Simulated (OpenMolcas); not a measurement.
**HNO (nitroxyl): a chain of runs**

We compute a single-point energy (UHF/STO-3G), then a single-point energy (CASSCF(4,4)/STO-3G), then a single-point energy (CASPT2(4,4)/STO-3G), then a single-point energy (SC-NEVPT2(4,4)/STO-3G), then the energy (MRCI(4,4)/STO-3G) of HNO (nitroxyl). 

Program for the calculation: OpenMolcas 26.06.

3 further runs of the same task are left out: 3 that didn't finish.

### Step 1. The system as given

HNO: 3 atoms, total charge 0, spin state singlet. As SMILES, `N=O`. The N1–O2 distance was set to 2.102 Å, away from the relaxed value. At this shape a bond of the SMILES string is far longer than usual.

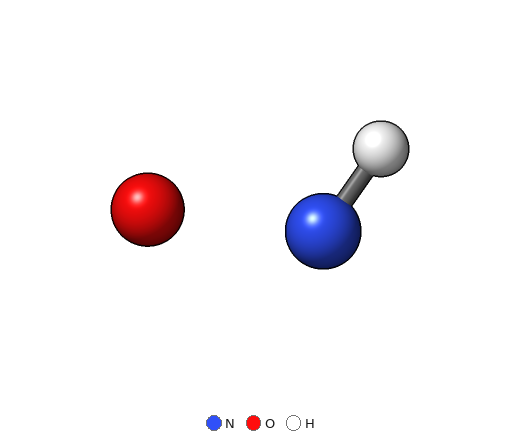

The structure, seen from a chosen angle (nitrogen blue, oxygen red, hydrogen white).

### Step 2. A single-point energy at UHF/STO-3G (run 1)

File input.xyz:

```xyz
3

N     -1.059368     0.206608    -0.550498
O      0.768580     0.418030     0.466150
H     -1.276068    -0.805852    -0.787098
```

File step1.inp:

```
* HNO Hartree-Fock

&GATEWAY
 BasLib = $CurrDir
 Coord = input.xyz
 Basis = STO-3G
 Group = NoSym

&SEWARD

&SCF
 UHF
 Scramble = 0.25
 PrOrbitals = 1 1
```

The basis set STO-3G is read from a file made from the Basis Set Exchange's data (not shown).

Launch:

```
$ export MOLCAS_MEM=1860
$ pymolcas step1.inp > step1.log
```

The program printed (excerpt; [...] marks lines left out):

```text
--- Start Module: gateway ---
[...]
--- Stop Module: gateway /rc=_RC_ALL_IS_WELL_ ---
--- Start Module: seward ---
[...]
      Basis functions           11
--- Stop Module: seward /rc=_RC_ALL_IS_WELL_ ---
--- Start Module: scf ---
[...]
       Convergence after  30 Iterations
[...]
::    Total SCF energy                               -128.0651274896
[...]
      Total spin, S                                     0.9794369772
[...]
      Total electronic charge=   16.000000
      Total            charge=   -0.000000
[...]
      Dipole Moment (debye):
      Origin of the operator (angstrom)=   -0.1234    0.2828   -0.0337
                   X= -2.5114E-01               Y= -1.2772E+00               Z= -2.9170E-01           Total=  1.3339E+00
      Quadrupole Moment (debye*angstrom):
[...]
--- Stop Module: scf /rc=_RC_ALL_IS_WELL_ ---
[...]
```

It took 2.1 s on 1 thread of Arm Neoverse V1, shared host; peak memory 0.37 GiB.

### Step 3. The energy at CASSCF(4,4)/STO-3G (run 2)

input.xyz is that of step 2.

File step2.inp:

```
&GATEWAY
 BasLib=$CurrDir
 Coord=input.xyz
 Basis=STO-3G
 Group=NoSym

&SEWARD

&RASSCF
 FileOrb=$CurrDir/step1.UnaOrb
 Spin=1
 Nactel=4 0 0
 Inactive=6
 Ras2=4
 OrbListing=Nothing
```

The basis set STO-3G is read from a file made from the Basis Set Exchange's data (not shown).

Launch:

```
$ export MOLCAS_MEM=1860
$ pymolcas step2.inp > step2.log
```

The program printed (excerpt; [...] marks lines left out):

```text
--- Start Module: gateway ---
[...]
--- Stop Module: gateway /rc=_RC_ALL_IS_WELL_ ---
--- Start Module: seward ---
[...]
      Basis functions           11
--- Stop Module: seward /rc=_RC_ALL_IS_WELL_ ---
--- Start Module: rasscf ---
[...]
      Number of active orbitals                  4
[...]
      Spin quantum number                      0.0
[...]
      Active orbitals                            4
[...]
      Number of CSFs                            20
[...]
      Number of root(s) required                 1
[...]
      Convergence after 25 iterations
[...]
      printout of CI-coefficients larger than  0.05 for root  1
      energy=    -128.071468
      conf/sym  1111     Coeff  Weight
             1  2200  -0.60627 0.36756
             6  2020   0.50945 0.25954
            10  udud   0.36103 0.13034
            14  0202   0.33588 0.11282
            15  uudd  -0.17419 0.03034
            20  0022  -0.31500 0.09923
      Natural orbitals and occupation numbers for root  1
      sym 1:   1.415051   1.121621   0.878387   0.584941
      ************************************************************************************************************************
      *                                                    Final results                                                     *
[...]
::    RASSCF root number  1 Total energy:   -128.07146824
[...]
      Total electronic charge=   16.000000
      Total            charge=   -0.000000
[...]
      Dipole Moment (debye):
      Origin of the operator (angstrom)=   -0.1234    0.2828   -0.0337
                   X= -2.0599E-01               Y= -1.2979E+00               Z= -2.6435E-01           Total=  1.3405E+00
      Quadrupole Moment (debye*angstrom):
[...]
--- Stop Module: rasscf /rc=_RC_ALL_IS_WELL_ ---
[...]
```

It took 2 s on 1 thread of Arm Neoverse V1, shared host; peak memory 0.37 GiB.

### Step 4. The energy at CASPT2(4,4)/STO-3G (run 3)

input.xyz is that of step 3.

File step3.input:

```
&gateway
 baslib=$CurrDir
 coord=input.xyz
 basis=STO-3G
 group=NoSym

&seward

&rasscf
 fileorb=$CurrDir/step2.RasOrb
 spin=1
 nactel=4 0 0
 inactive=6
 ras2=4
 orblisting=Nothing

&caspt2
 imaginary=0.1
 frozen=2
```

The basis set STO-3G is read from a file made from the Basis Set Exchange's data (not shown).

Launch:

```
$ export MOLCAS_MEM=1860
$ pymolcas step3.input > step3.log
```

The program printed:

```text
--- Start Module: gateway ---

                                              &GATEWAY

                       available to each process: 1.9 GB of memory, 1 thread

 Basis Set     1 Label: N.STO-3G
 Basis set is read from library:.
 basistype.tbl is not found

 Basis Set     2 Label: O.STO-3G
 Basis set is read from library:.
 basistype.tbl is not found

 Basis Set     3 Label: H.STO-3G
 Basis set is read from library:.
 basistype.tbl is not found

++    Symmetry information:
      ---------------------

                    Character Table for C1

                             E
                    a        1  x, y, xy, Rz, z, xz, Ry, yz, Rx, I
--

++    Basis set information:
      ----------------------

      Basis set label: N.STO-3G.........

      Electronic valence basis set:
      ------------------
      Associated Effective Charge   7.000000 au
      Associated Actual Charge      7.000000 au
      Nuclear Model: Point charge

      Shell  nPrim  nBasis  Cartesian Spherical Contaminant
         s       6       2        X
         p       3       1        X

      Basis set label: O.STO-3G.........

      Electronic valence basis set:
      ------------------
      Associated Effective Charge   8.000000 au
      Associated Actual Charge      8.000000 au
      Nuclear Model: Point charge

      Shell  nPrim  nBasis  Cartesian Spherical Contaminant
         s       6       2        X
         p       3       1        X

      Basis set label: H.STO-3G.........

      Electronic valence basis set:
      ------------------
      Associated Effective Charge   1.000000 au
      Associated Actual Charge      1.000000 au
      Nuclear Model: Point charge

      Shell  nPrim  nBasis  Cartesian Spherical Contaminant
         s       3       1        X
--

++    Molecular structure info:
      -------------------------

                    ************************************************
                    **** Cartesian Coordinates / bohr, angstrom ****
                    ************************************************

     Center  Label                x              y              z                     x              y              z
        1      N1              -2.001915       0.390433      -1.040290             -1.059368       0.206608      -0.550498
        2      O2               1.452406       0.789962       0.880896              0.768580       0.418030       0.466150
        3      H3              -2.411419      -1.522840      -1.487400             -1.276068      -0.805852      -0.787098

                    ***************************************
                    *    InterNuclear Distances / bohr    *
                    ***************************************

               1 N1            2 O2            3 H3
    1 N1       0.000000
    2 O2       3.972772        0.000000
    3 H3       2.007040        5.087929        0.000000

                    *******************************************
                    *    InterNuclear Distances / angstrom    *
                    *******************************************

               1 N1            2 O2            3 H3
    1 N1       0.000000
    2 O2       2.102300        0.000000
    3 H3       1.062080        2.692416        0.000000
--

            Nuclear Potential Energy             19.15602434 au

--- Stop Module: gateway /rc=_RC_ALL_IS_WELL_ ---

--- Start Module: seward ---

                                              &SEWARD

                       available to each process: 1.9 GB of memory, 1 thread

               SEWARD will generate:
                  Multipole Moment integrals up to order  2
                  Kinetic Energy integrals
                  Nuclear Attraction integrals (point charge)
                  One-Electron Hamiltonian integrals
                  Velocity integrals
                  Orbital angular momentum around ( -0.2333   0.5343  -0.0637 )
                  Velocity quadrupole around ( -0.2333   0.5343  -0.0637 )
                  Two-Electron Repulsion integrals

                   Integrals are discarded if absolute value <: 1.00E-14
                   Integral cutoff threshold is set to       <: 1.00E-16

            Nuclear Potential Energy             19.15602434 au

      Basis set specifications :
      Symmetry species         a
      Basis functions           11

--- Stop Module: seward /rc=_RC_ALL_IS_WELL_ ---

--- Start Module: rasscf ---

                                              &RASSCF

                       available to each process: 1.9 GB of memory, 1 thread

      Header of the ONEINT file:
      --------------------------

      OrdInt status: non-squared

      Cartesian coordinates in angstrom:
      -----------------------------------------------------
      No.  Label        X            Y            Z
      -----------------------------------------------------
       1   N1        -1.05936800   0.20660800  -0.55049800
       2   O2         0.76858000   0.41803000   0.46615000
       3   H3        -1.27606800  -0.80585200  -0.78709800
      -----------------------------------------------------
      Nuclear repulsion energy =   19.15602434

++    Wave function specifications:
      -----------------------------

      Number of closed shell electrons          12
      Number of electrons in active shells       4
      Max number of holes in RAS1 space          0
      Max nr of electrons in RAS3 space          0
      Number of inactive orbitals                6
      Number of active orbitals                  4
      Number of secondary orbitals               1
      Spin quantum number                      0.0
      State symmetry                             1
--

++    Orbital specifications:
      -----------------------

      Symmetry species                           1
                                                 a
      Frozen orbitals                            0
      Inactive orbitals                          6
      Active orbitals                            4
      RAS1 orbitals                              0
      RAS2 orbitals                              4
      RAS3 orbitals                              0
      Secondary orbitals                         1
      Deleted orbitals                           0
      Number of basis functions                 11
--

++    CI expansion specifications:
      ----------------------------

      Number of CSFs                            20
      Number of spin combinations               21
      Number of determinants                    36
      Number of root(s) required                 1
      Root chosen for geometry opt.              1
      CI root used                               1

      highest root included in the CI            1
      max. size of the explicit Hamiltonian     20
--

++    Optimization specifications:
      ----------------------------

      RASSCF algorithm: Conventional
      Maximum number of macro iterations       200
      Maximum number of SX iterations          100
      Threshold for RASSCF energy            1.000E-08
      Threshold for max MO rotation          1.000E-01
      Threshold for max BLB element          1.000E-04
      Level shift parameter                  5.000E-01
      Make Quasi-Newton update
--

      The MO-coefficients are taken from the file:
      step2.RasOrb
      Title: RASSCF average (pseudo-natural) orbitals

      Total molecular charge    0.00

      ************************************************************************************************************************
      *                                            Wave function control section                                             *
      ************************************************************************************************************************

                                         RASSCF iterations: Energy and convergence statistics
                                         ----------------------------------------------------

          iter iter root      energy       change     param      element    value   shift minimum  type update hh:mm:ss
 Nr of preliminary CI iterations:   1
        1   1    2    1  -128.07146824    0.00E+00  -6.33E-07    6  11 1 -1.35E-06   0.20   0.00    SX    NO    0:00:00
        2   1    2    1  -128.07146824   -2.36E-12  -3.42E-07    6  11 1 -4.58E-07   0.20   0.00    SX    NO    0:00:00
        3   1    2    1  -128.07146824   -1.99E-13  -2.56E-07    6  11 1 -1.57E-07   0.20   0.00    SX    NO    0:00:00
        4   1    2    1  -128.07146824    2.84E-14   1.72E-07    5   9 1 -1.01E-07   0.20   0.00    SX    NO    0:00:00
      Convergence after  4 iterations
        5   1    2    1  -128.07146824   -2.56E-13   1.72E-07    5   8 1 -7.34E-08   0.20   0.00    SX    NO    0:00:00

      ************************************************************************************************************************
                                                      Wave function printout:
                       occupation of active orbitals, and spin coupling of open shells (u,d: Spin up or down)
      ************************************************************************************************************************

      Note: transformation to natural orbitals
      has been made, which may change the order of the CSFs.

      printout of CI-coefficients larger than  0.05 for root  1
      energy=    -128.071468
      conf/sym  1111     Coeff  Weight
             1  2200  -0.60627 0.36756
             6  2020   0.50945 0.25954
            10  udud   0.36103 0.13034
            14  0202   0.33588 0.11282
            15  uudd  -0.17419 0.03034
            20  0022  -0.31500 0.09923

      Natural orbitals and occupation numbers for root  1
      sym 1:   1.415051   1.121621   0.878387   0.584941

      ************************************************************************************************************************
      *                                                    Final results                                                     *
      ************************************************************************************************************************

++    Final optimization conditions:
      ------------------------------

      Average CI energy                            -128.07146824
      RASSCF energy for state  1                   -128.07146824
      Super-CI energy                                -0.00000000
      RASSCF energy change                           -0.00000000
      Max change in MO coefficients               1.752E-07
      Max non-diagonal density matrix element     1.715E-07
      Maximum BLB matrix element                 -7.337E-08
      (orbital pair   5,   8 in symmetry   1)
      Norm of electronic gradient            1.244E-07
--

      Final state energy(ies):
      ------------------------

::    RASSCF root number  1 Total energy:   -128.07146824
      Von Neumann Entropy (Root   1) =  1.86120

      Mulliken population analysis for root number:  1
      -----------------------------------------------

++    Molecular charges:
      ------------------

      Mulliken charges per centre
      ---------------------------

                N1      O2      H3
      Total    7.1096  8.0021  0.8883

      N-E     -0.1096 -0.0021  0.1117

      Total electronic charge=   16.000000

      Total            charge=   -0.000000
--

      Expectation values of various properties for root number:  1
      -----------------------------------------------------------

++    Molecular properties:
      ---------------------

      Charge (e):
                      =   -0.0000
      Dipole Moment (debye):
      Origin of the operator (angstrom)=   -0.1234    0.2828   -0.0337
                   X= -2.0600E-01               Y= -1.2979E+00               Z= -2.6435E-01           Total=  1.3405E+00
      Quadrupole Moment (debye*angstrom):
      Origin of the operator (angstrom)=   -0.1234    0.2828   -0.0337
                  XX= -9.1137E+00              XY=  1.4549E+00              XZ=  2.2831E-01              YY= -9.4623E+00
                  YZ=  7.6080E-01              ZZ= -9.0059E+00
      In traceless form (debye*angstrom)
                  XX=  1.2044E-01              XY=  2.1824E+00              XZ=  3.4247E-01              YY= -4.0252E-01
                  YZ=  1.1412E+00              ZZ=  2.8208E-01
--

      Average orbitals are written to the RASORB file
      Natural orbitals for root   1 are written to the RASORB.1 file
      Spin density orbitals for root   1 are written to the SPDORB.1 file

--- Stop Module: rasscf /rc=_RC_ALL_IS_WELL_ ---

--- Start Module: caspt2 ---

                                              &CASPT2

                       available to each process: 1.9 GB of memory, 1 thread

 ###############################################################################
 ###    WARNING: User changed nr of frozen orbitals.                         ###
 ###############################################################################

++    Wave function specifications:
      -----------------------------

      Number of closed shell electrons           8
      Number of electrons in active shells       4
      Max number of holes in RAS1 space          0
      Max number of electrons in RAS3 space      0
      Number of inactive orbitals                4
      Number of active orbitals                  4
      Number of secondary orbitals               1
      Spin quantum number                      0.0
      State symmetry                             1
      Number of CSFs                            20
      Number of CASSCF root(s) available         1
      CASPT2 state passed to geometry opt.       1
      A file JOBMIX will be created
      This is a CASSCF or RASSCF reference function
--

++    Orbital specifications:
      -----------------------

      Symmetry species                           1
                                                 a
      Frozen orbitals                            2
      Inactive orbitals                          4
      Active orbitals                            4
      Secondary orbitals                         1
      Deleted orbitals                           0
      Number of basis functions                 11
--

++    CASPT2 specifications:
      ----------------------

      Type of calculation                        SS-CASPT2
      Fock operator                              state-specific
      IPEA shift                                 0.25
      Real shift                                 0.00
      Imaginary shift                            0.10
      The input orbitals will be transformed to quasi-canonical
--

--------------------------------------------------------------------------------
 Estimated memory requirements:
  POLY3 :                   250840
  RHS:                      252754
  SIGMA :                   251024
  PRPCTL:                        0
 Available workspace:    232490320

++ CASPT2 computation for group   1

********************************************************************************
 Multi-State initialization phase begins for group   1
--------------------------------------------------------------------------------
********************************************************************************
 Compute H0 matrices for state    1
--------------------------------------------------------------------------------
--------------------------------------------------------------------------------
 H0 matrices have been computed.

********************************************************************************
  CASPT2 EQUATION SOLUTION
--------------------------------------------------------------------------------
 Invalid disk address                    -8
 I/O error in DaFile_checkarg
 Unit =                    45

--- Stop Module: caspt2 /rc=-6 ---

.########################.
.# Non-zero return code #.
.########################.

    Timing: Wall=1.45 User=1.03 System=0.41
```

Wall time 1.7 s (1 thread of Arm Neoverse V1, shared host); peak memory 0.37 GiB.

The program stopped with an error.

(Continued in part 2 of 2.)
